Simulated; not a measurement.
# Run report: Db⁴⁺, atomic calculation

- system: Db⁴⁺ (Z = 105, 101 electrons) in the configuration [Rn] 5f14 6d1 (high spin).
- method: scalar-relativistic Kohn-Sham, exchange-only PBE, spin-polarised, spherical densities, finite nucleus (the in-house radial solver)

### Input
```
Z 105
configuration [Rn] 5f14 6d1
relativity scalar-relativistic
functional pbe,
spin polarised
nucleus finite rms 5.9599 fm
c 137.035999084
```

Energies in input and log are in hartree, lengths in bohr (the nuclear radius in fm).

Hardware: 1 CPU thread, shared host.

Launched within a batch (the task file carries these settings):
```bash
python <driver script> task.json out
```

### The program's output
```
1s      1   1.0000       -5941.23570438
2s      1   1.0000       -1173.71749063
2p      1   3.0000        -920.28416749
3s      1   1.0000        -309.53539496
3p      1   3.0000        -241.17080587
3d      1   5.0000        -193.74591854
4s      1   1.0000         -85.88723806
4p      1   3.0000         -63.69305630
4d      1   5.0000         -45.61877259
4f      1   7.0000         -27.94298210
5s      1   1.0000         -21.65076396
5p      1   3.0000         -14.41915363
5d      1   5.0000          -8.06935812
5f      1   7.0000          -2.27177334
6s      1   1.0000          -4.49117891
6p      1   3.0000          -2.75128641
6d      1   1.0000          -1.38119136
1s      2   1.0000       -5941.23579421
2s      2   1.0000       -1173.71657655
2p      2   3.0000        -920.28335733
3s      2   1.0000        -309.53525686
3p      2   3.0000        -241.17066492
3d      2   5.0000        -193.74543198
4s      2   1.0000         -85.88660506
4p      2   3.0000         -63.69248182
4d      2   5.0000         -45.61806822
4f      2   7.0000         -27.94235870
5s      2   1.0000         -21.64918768
5p      2   3.0000         -14.41792115
5d      2   5.0000          -8.06813367
5f      2   7.0000          -2.26579254
6s      2   1.0000          -4.47930912
6p      2   3.0000          -2.72718292
6d      2   0.0000          -1.34646322
Etot -39438.59723534677
Ekin 49646.32479601329
Encl -102687.14865597808
Eh 14197.648945031066
Exc -595.4223204130465
err 1.976172457538966e-08
it 15
```

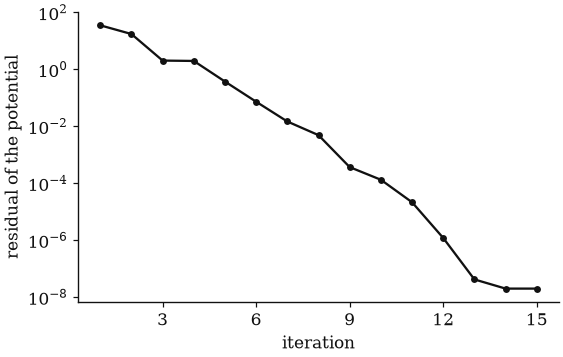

*Convergence: residual of the potential against the iteration.*

The residual falls almost steadily, with no more than small rises or pauses. It goes from 35 to 2.0×10⁻⁸ in 15 steps.

### Orbitals

| orbital | occupation | energy (eV) | ⟨r⟩ (bohr) | outer maximum (bohr) |
| --- | --- | --- | --- | --- |
| 1s down | 1 | −161669.3 | 0.01105 | 0.00621 |
| 1s up | 1 | −161669.3 | 0.01105 | 0.00621 |
| 2s up | 1 | −31938.5 | 0.04635 | 0.0388 |
| 2s down | 1 | −31938.5 | 0.04635 | 0.0388 |
| 2p up | 3 | −25042.2 | 0.04520 | 0.0348 |
| 2p down | 3 | −25042.2 | 0.04520 | 0.0348 |
| 3s up | 1 | −8422.9 | 0.1202 | 0.111 |
| 3s down | 1 | −8422.9 | 0.1202 | 0.111 |
| 3p up | 3 | −6562.6 | 0.1279 | 0.118 |
| 3p down | 3 | −6562.6 | 0.1279 | 0.118 |
| 3d up | 5 | −5272.1 | 0.1173 | 0.0969 |
| 3d down | 5 | −5272.1 | 0.1173 | 0.0969 |
| 4s up | 1 | −2337.1 | 0.2572 | 0.246 |
| 4s down | 1 | −2337.1 | 0.2572 | 0.246 |
| 4p up | 3 | −1733.2 | 0.2835 | 0.270 |
| 4p down | 3 | −1733.2 | 0.2835 | 0.270 |
| 4d up | 5 | −1241.4 | 0.2927 | 0.273 |
| 4d down | 5 | −1241.3 | 0.2927 | 0.273 |
| 4f up | 7 | −760.367 | 0.2806 | 0.232 |
| 4f down | 7 | −760.350 | 0.2806 | 0.232 |
| 5s up | 1 | −589.147 | 0.5154 | 0.496 |
| 5s down | 1 | −589.104 | 0.5154 | 0.496 |
| 5p up | 3 | −392.365 | 0.5894 | 0.560 |
| 5p down | 3 | −392.332 | 0.5894 | 0.560 |
| 5d up | 5 | −219.578 | 0.6747 | 0.621 |
| 5d down | 5 | −219.545 | 0.6746 | 0.621 |
| 6s up | 1 | −122.211 | 1.108 | 1.02 |
| 6s down | 1 | −121.888 | 1.105 | 1.02 |
| 6p up | 3 | −74.866 | 1.389 | 1.25 |
| 6p down | 3 | −74.210 | 1.384 | 1.24 |
| 5f up | 7 | −61.818 | 0.8940 | 0.722 |
| 5f down | 7 | −61.655 | 0.8907 | 0.721 |
| 6d up | 1 | −37.584 | 1.982 | 1.69 |
| 6d down | 0 | −36.639 | 1.978 | 1.68 |

### Slater integrals of the outer shells (hartree)

| integral | value |
| --- | --- |
| F0(6d,6d) | 0.4550 |
| F2(6d,6d) | 0.2462 |
| F4(6d,6d) | 0.1656 |
| F0(6d,5f) | 0.5621 |
| F2(6d,5f) | 0.1727 |
| F4(6d,5f) | 0.0879 |
| G1(6d,5f) | 0.0747 |
| G3(6d,5f) | 0.0616 |
| G5(6d,5f) | 0.0481 |
| F0(6d,6p) | 0.5215 |
| F2(6d,6p) | 0.2553 |
| G1(6d,6p) | 0.2832 |
| G3(6d,6p) | 0.1786 |
| F0(6d,6s) | 0.5474 |

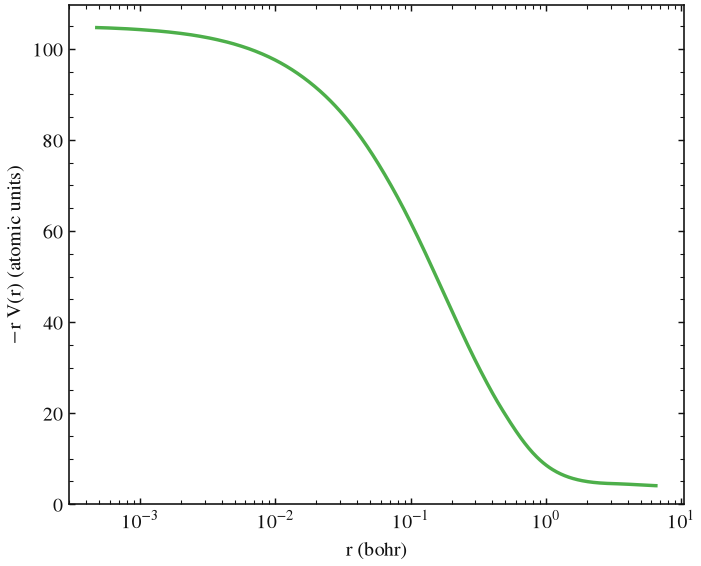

*The screened charge −r V(r) of the Kohn-Sham potential of spin up.*

Close to the nucleus it reaches 105, near the nuclear charge 105; inside the finite nucleus, left of the plot, it would fall to zero. It falls through 54.5, midway between the nuclear and the ionic charge, at r = 0.13 bohr, and stands at 4.07 at the end of the plot (r = 6.5 bohr); the net charge is +4. The exact potential would level off one unit above the net charge.

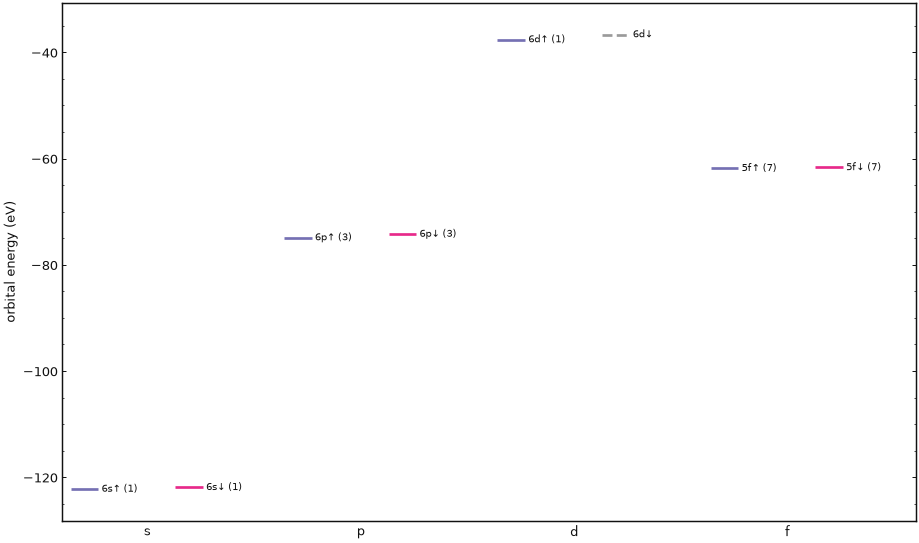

*The outer levels are drawn by angular momentum (occupations in brackets, up spins at the left of each column and down spins at the right, empty levels dashed).*

The highest occupied level is 6d up at −37.6 eV. The highest 5 occupied levels, from the top down, are 6d up (−37.6 eV), 5f down (−61.7 eV), 5f up (−61.8 eV), 6p down (−74.2 eV), 6p up (−74.9 eV). The lowest empty level drawn is 6d down at −36.6 eV. The largest exchange splitting (down less up) among the shells drawn in both spins is that of 6d, 0.945 eV.

### Summary

- outcome: converged
- total energy: −39438.5972 hartree
- kinetic energy: 49646.3248 hartree
- electron–nucleus energy: −102687.1487 hartree
- Hartree energy: 14197.6489 hartree
- exchange–correlation energy: −595.422320 hartree
- radius at density 0.001 e/bohr³: 3.28 bohr
- SCF iterations: 15

Time and hardware: the run behind this took 0.45 s on one thread (processor not recorded).
